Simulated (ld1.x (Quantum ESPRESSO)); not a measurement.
# An ultrasoft potential for nickel, from input to tests

Aim: build the potential from the settings below, then test how well it stands in for the atom: other configurations, scattering, ghost states and the plane-wave cutoff that it needs.

Program: ld1.x (Quantum ESPRESSO) 7.5. Reference atom: PBE, scalar-relativistic, spherical and spin-unpolarised. All values are calculated.

**1. The atom and the settings**

The settings as typed:

```json
{"element": "nickel (Ni, Z = 28)", "type": "ultrasoft", "frozen core": "[Ne]", "valence charge": "18", "reference configuration": "3s2 3p6 3d8 4s2 4p0", "partial waves": "3s (bound): rcut 1.00, rcutus 1.10 bohr; 4s (bound): rcut 1.00, rcutus 1.10 bohr; 3p (bound): rcut 1.10, rcutus 1.15 bohr; 4p (bound, empty): rcut 1.10, rcutus 1.15 bohr; 3d (bound): rcut 0.80, rcutus 1.05 bohr; 3d channel at -0.3 Ry: rcut 0.80, rcutus 1.05 bohr", "local potential": "all-electron potential smoothed inside 0.85 bohr (lloc = -1)", "core correction": "Bessel-smoothed model core, default radius (core density twice the valence density)", "augmentation charge": "PSQ, radius 0.90 bohr"}
```

**2. Generation**

File Ni.in:

```
 &input
   title='Ni', zed=28., rel=1, dft='PBE', iswitch=3,
   config='[Ar] 3d8 4s2 4p0',
   nld=3, rlderiv=1.25, eminld=-10.0, emaxld=5.0, deld=0.04
 /
 &inputp
   pseudotype=3, tm=.true., lloc=-1, rcloc=0.85,
   nlcc=.true., new_core_ps=.true.,
   which_augfun='PSQ', rmatch_augfun=0.90,
   file_pseudopw='Ni.UPF', file_wfcaegen='ae.wfc', file_wfcncgen='nc.wfc', file_beta='beta', file_chi='chi', file_wfcusgen='us.wfc'
 /
6
3S  1  0   2.00   0.00  1.00  1.10  0.0
4S  2  0   2.00   0.00  1.00  1.10  0.0
3P  2  1   6.00   0.00  1.10  1.15  0.0
4P  3  1   0.00   0.00  1.10  1.15  0.0
3D  3  2   8.00   0.00  0.80  1.05  0.0
3D  3  2   0.00  -0.30  0.80  1.05  0.0
 &test
   configts(1)='3s2 3p6 3d8 4s2 4p0'
 /
```

On the command line:

```bash
ld1.x < Ni.in > Ni.out
```

Output in Ni.out (without the banner and most projector matrices):

```text
     Program LD1 v.7.5
     --------------------------- All-electron run ----------------------------

     Ni
     scalar relativistic calculation

     atomic number is 28.00
     dft =PBE   lsd =0 sic =0 latt =0  beta=0.20 tr2=1.0E-14
     Exchange-correlation= PBE
                           (   1   4   3   4   0   0   0)
     mesh =1195 r(mesh) =  98.77016 a.u. xmin = -7.00 dx = 0.01250
     1 Ry =  13.60569312 eV, c = 137.03599908

     n l     nl                  e(Ry)          e(Ha)          e(eV)
     1 0     1S 1( 2.00)      -603.5861      -301.7930     -8212.2067
     2 0     2S 1( 2.00)       -72.1633       -36.0817      -981.8319
     2 1     2P 1( 6.00)       -62.0831       -31.0415      -844.6830
     3 0     3S 1( 2.00)        -8.1627        -4.0813      -111.0590
     3 1     3P 1( 6.00)        -5.2469        -2.6235       -71.3877
     3 2     3D 1( 8.00)        -0.6522        -0.3261        -8.8739
     4 0     4S 1( 2.00)        -0.4147        -0.2074        -5.6426
     4 1     4P 1( 0.00)        -0.0900        -0.0450        -1.2251

     final scf error:  5.7E-15 reached in  36 iterations

     Etot =   -3041.077413 Ry,   -1520.538706 Ha,  -41375.966038 eV

     Ekin =    3083.311555 Ry,    1541.655777 Ha,   41950.590818 eV
     Encl =   -7298.922555 Ry,   -3649.461277 Ha,  -99306.900411 eV
     Eh   =    1300.991314 Ry,     650.495657 Ha,   17700.888570 eV
     Exc  =    -126.457726 Ry,     -63.228863 Ha,   -1720.545015 eV

     normalization and overlap integrals

     s(1S/1S) =  1.000000  <r> =   0.0541  <r2> =    0.0039  r(max) =   0.0353
     s(2S/2S) =  1.000000  <r> =   0.2449  <r2> =    0.0708  r(max) =   0.2055
     s(2P/2P) =  1.000000  <r> =   0.2153  <r2> =    0.0569  r(max) =   0.1641
     s(3S/3S) =  1.000000  <r> =   0.7400  <r2> =    0.6327  r(max) =   0.6410
     s(3P/3P) =  1.000000  <r> =   0.7785  <r2> =    0.7159  r(max) =   0.6491
     s(3D/3D) =  1.000000  <r> =   1.0109  <r2> =    1.3884  r(max) =   0.6331
     s(4S/4S) =  1.000000  <r> =   2.8073  <r2> =    9.2343  r(max) =   2.2374
     s(4P/4P) =  1.000000  <r> =   4.3854  <r2> =   23.4935  r(max) =   3.1750

     ------------------------ End of All-electron run ------------------------

     --------------------- Generating US pseudopotential ---------------------

      Generating local potential from pseudized AE potential:
      Matching radius rcloc =   0.8500

      Local pseudo, rcloc= 0.855 Estimated cut-off energy=    33.95 Ry

      Computing core charge for nlcc:

       r > 0.35 : true rho core
      Core charge pseudized with two Bessel functions
      Integrated core pseudo-charge :   7.37
      Wfc-us  3S rcutus= 1.097  Estimated cut-off energy=    43.74 Ry
      Wfc-us  4S rcutus= 1.097  Estimated cut-off energy=    85.63 Ry
      Wfc-us  3P rcutus= 1.153  Estimated cut-off energy=    62.26 Ry
      Wfc-us  4P rcutus= 1.153  Estimated cut-off energy=   110.84 Ry
      Wfc-us  3D rcutus= 1.044  Estimated cut-off energy=   104.98 Ry
      Wfc-us  3D rcutus= 1.044  Estimated cut-off energy=   106.54 Ry

     Q pseudized with Bessel functions
     Expected ecutrho=     808.4045 due to l1=  2   l2=  2

     ------------------- End of pseudopotential generation -------------------

     [... the all-electron block is printed once more ...]


     Computing logarithmic derivative in   1.25115
     Computing logarithmic derivative in   1.25115
     Computing the partial wave expansion
     R is outside the sphere for l=    0 j= 0.00
     R is outside the sphere for l=    0 j= 0.00
     R is outside the sphere for l=    1 j= 0.00
     R is outside the sphere for l=    1 j= 0.00
     R is outside the sphere for l=    2 j= 0.00
     R is outside the sphere for l=    2 j= 0.00

     ---------------------- Testing the pseudopotential ----------------------

     Ni
     scalar relativistic calculation

     atomic number is 28.00   valence charge is 18.00
     dft =PBE   lsd =0 sic =0 latt =0  beta=0.20 tr2=1.0E-14
     mesh =1195 r(mesh) =  98.77016 xmin = -7.00 dx = 0.01250

     n l     nl             e AE (Ry)        e PS (Ry)    De AE-PS (Ry)
     1 0     3S   1( 2.00)       -8.16269       -8.16261       -0.00007
     2 1     3P   1( 6.00)       -5.24690       -5.24684       -0.00006
     3 2     3D   1( 8.00)       -0.65222       -0.65218       -0.00004
     2 0     4S   1( 2.00)       -0.41473       -0.41471       -0.00002
     3 1     4P   1( 0.00)       -0.09004       -0.09003       -0.00001

     eps = 6.4E-17  iter = 18

     Etot =   -3041.077413 Ry,   -1520.538706 Ha,  -41375.966038 eV
     Etotps =  -389.585423 Ry,    -194.792712 Ha,   -5300.579713 eV

     Ekin =     130.697369 Ry,      65.348685 Ha,    1778.228300 eV
     Encl =    -825.118152 Ry,    -412.559076 Ha,  -11226.304370 eV
     Ehrt =     302.333301 Ry,     151.166651 Ha,    4113.454121 eV
     Ecxc =     -82.123413 Ry,     -41.061706 Ha,   -1117.345951 eV
     (Ecc =     -41.892994 Ry,     -20.946497 Ha,    -569.983219 eV)
     Epseu=      84.625471 Ry,      42.312735 Ha,    1151.388188 eV

     ---------------------- End of pseudopotential test ----------------------
```

Run time: 4.2 s. Hardware: 1 thread, shared host. (Generation and the later configuration tests together.)

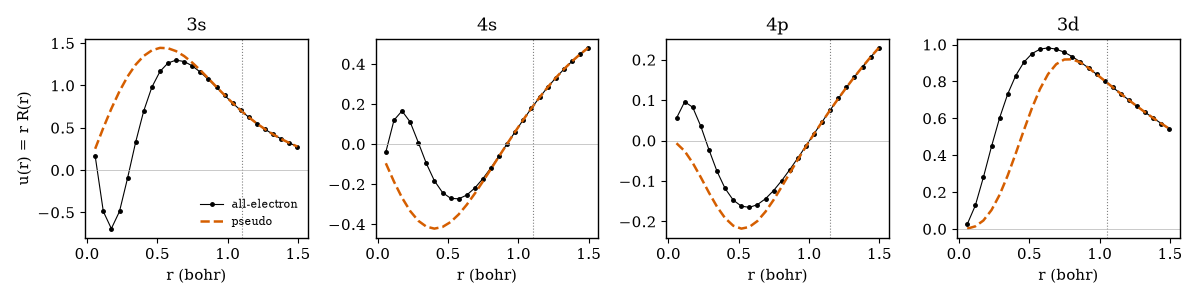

All-electron and pseudo partial waves (3s, 4s, 4p, 3d), with the matching radii dotted. The curves join 26 sampled radii, too few to resolve the innermost nodes.

**3. Configuration tests**

File Ni.test.in:

```
 &input
   title='Ni', zed=28., rel=1, dft='PBE', iswitch=2,
   config='[Ar] 3d8 4s2 4p0'
 /
 &test
   file_pseudo='Ni.UPF', nconf=8,
   configts(1)='3s2 3p6 3d8 4s2 4p0',
   configts(2)='3s2 3p6 3d8 4s1 4p0',
   configts(3)='3s2 3p6 3d8 4s0 4p0',
   configts(4)='3s2 3p6 3d7 4s0 4p0',
   configts(5)='3s2 3p6 3d7 4s2 4p0',
   configts(6)='3s2 3p6 3d8 4s0 4p1',
   configts(7)='3s2 3p5 3d8 4s2 4p0',
   configts(8)='3s2 3p6 3d9 4s1 4p0'
 /
```

On the command line:

```bash
ld1.x < Ni.test.in > Ni.test.out
```

Ni.test.out, the pseudopotential blocks, cut to the lines that bear on the results:

```text
     ---------------------- Testing the pseudopotential ----------------------

     Ni
     scalar relativistic calculation

     atomic number is 28.00   valence charge is 18.00
     dft =PBE   lsd =0 sic =0 latt =0  beta=0.20 tr2=1.0E-14
     mesh =1195 r(mesh) =  98.77016 xmin = -7.00 dx = 0.01250

     n l     nl             e AE (Ry)        e PS (Ry)    De AE-PS (Ry)
     1 0     3S   1( 2.00)       -8.16269       -8.16261       -0.00007
     2 1     3P   1( 6.00)       -5.24690       -5.24684       -0.00006
     3 2     3D   1( 8.00)       -0.65222       -0.65218       -0.00004
     2 0     4S   1( 2.00)       -0.41473       -0.41471       -0.00002
     3 1     4P   1( 0.00)       -0.09004       -0.09003       -0.00001

     eps = 6.6E-17  iter = 18

     Etot =   -3041.077413 Ry,   -1520.538706 Ha,  -41375.966038 eV
     Etotps =  -389.585423 Ry,    -194.792712 Ha,   -5300.579713 eV

     Ekin =     130.697369 Ry,      65.348685 Ha,    1778.228300 eV
     Encl =    -825.118152 Ry,    -412.559076 Ha,  -11226.304370 eV
     Ehrt =     302.333301 Ry,     151.166651 Ha,    4113.454121 eV
     Ecxc =     -82.123413 Ry,     -41.061706 Ha,   -1117.345951 eV
     (Ecc =     -41.892994 Ry,     -20.946497 Ha,    -569.983219 eV)
     Epseu=      84.625471 Ry,      42.312735 Ha,    1151.388188 eV

     ---------------------- End of pseudopotential test ----------------------

     ---------------------- Testing the pseudopotential ----------------------

     Ni
     [...]
     n l     nl             e AE (Ry)        e PS (Ry)    De AE-PS (Ry)
     1 0     3S   1( 2.00)       -8.83216       -8.85212        0.01996  !
     2 1     3P   1( 6.00)       -5.91742       -5.94006        0.02264  !
     3 2     3D   1( 8.00)       -1.31740       -1.30611       -0.01129  !
     2 0     4S   1( 1.00)       -0.96899       -0.97180        0.00281
     3 1     4P   1( 0.00)       -0.55731       -0.55922        0.00191

     eps = 9.1E-15  iter = 22

     Etot =   -3040.392221 Ry,   -1520.196111 Ha,  -41366.643535 eV
     Etotps =  -388.892620 Ry,    -194.446310 Ha,   -5291.153643 eV
     dEtot_ae =       0.685191 Ry
     dEtot_ps =       0.692803 Ry,   Delta E=      -0.007612 Ry

     [...]
     ---------------------- End of pseudopotential test ----------------------
```

6 tests gave no usable energy difference (3s2 3p6 3d8 4s0 4p0; 3s2 3p6 3d7 4s0 4p0; 3s2 3p6 3d7 4s2 4p0; 3s2 3p6 3d8 4s0 4p1; others); the test run stopped with "negative rho".

Energies count from the reference configuration 3s2 3p6 3d8 4s2 4p0; the error is all-electron less pseudo. The frozen-core shift comes from a second all-electron run, not shown, with the core orbitals held at their reference shape; it is that run's ΔE less the relaxed one.

| valence configuration | charge | ΔE all-electron (eV) | error AE − PS (meV) | frozen-core shift (meV) |
| --- | --- | --- | --- | --- |
| 3s2 3p6 3d8 4s1 4p0 | +1 | 9.322 | -104 | +1.1 |

**4. Scattering by logarithmic derivatives**

Taken from the files of the generation run. The phase is arctan(r·u′/u) with u = r·R, unwrapped, with energies in Ry. A pole is an energy at which the radial function vanishes at the test radius. The pseudo phase is shifted by a multiple of π to meet the all-electron one at the reference energy. Levels narrower than the energy grid can be missing from the poles. Left out: p, where the overlap operator is not positive , so their phases aren't trusted. The last column is the largest difference on the grid between −1 and +1 Ry.

```tsv
channel	radius (bohr)	reference (Ry)	poles AE	poles PS	window around the reference with phases within 0.05 rad (Ry)	largest difference near zero (rad)
s	1.25	-0.41	-6.73	-6.73	the whole range	0.000
d	1.25	-0.65	1.48	1.48	the whole range	0.000
```

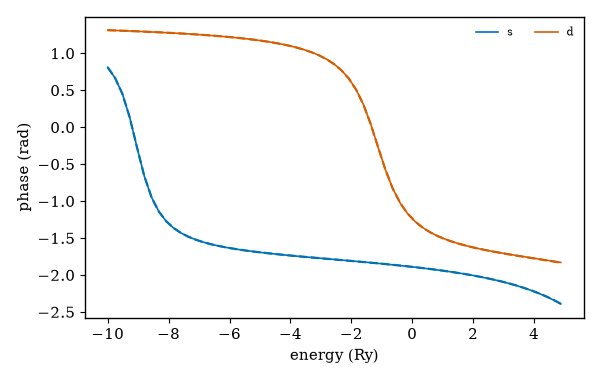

Phases by channel: all-electron solid, pseudo dashed.

**5. Cutoff and ghost test in a Bessel basis**

This step uses the generator's waves and projectors in a separate script. Basis: spherical Bessel functions vanishing at 20 bohr, q² up to the cutoff; potential fixed at the reference.

No cutoffs are read. The overlap operator is not positive in p (lowest eigenvalue -0.164), so the test is not defined there. The ghost test is not conclusive.

**6. Summary of results**

| quantity | value |
| --- | --- |
| cutoffs | not determined |
| bound ghosts | not determined |
| largest test error (AE − PS) | -104 meV, for 3s2 3p6 3d8 4s1 4p0 (6 tests unsolved) |
| largest phase difference near zero energy, channels read | 0.000 rad |
| lowest eigenvalue of the overlap (Bessel basis) | -0.164 (p) |
| density cutoff estimated by the generator | 808 Ry |

**Reading.** The overlap operator is not positive definite in p, so a plane-wave run would break down once the basis is large enough. By total energies transferability is poor: the largest error is 104 meV on 9.3 eV, for 3s2 3p6 3d8 4s1 4p0. Freezing the core alone would shift it much less, so the error comes from the pseudisation. The test run broke off, so later configurations gave nothing; the verdict rests on few tests. No cutoffs are read. Ghosts could not be judged. Near zero energy the phases of the channels with partial waves that could be evaluated agree within 0.001 rad. These are tests on the free atom; a crystal test is still owed.
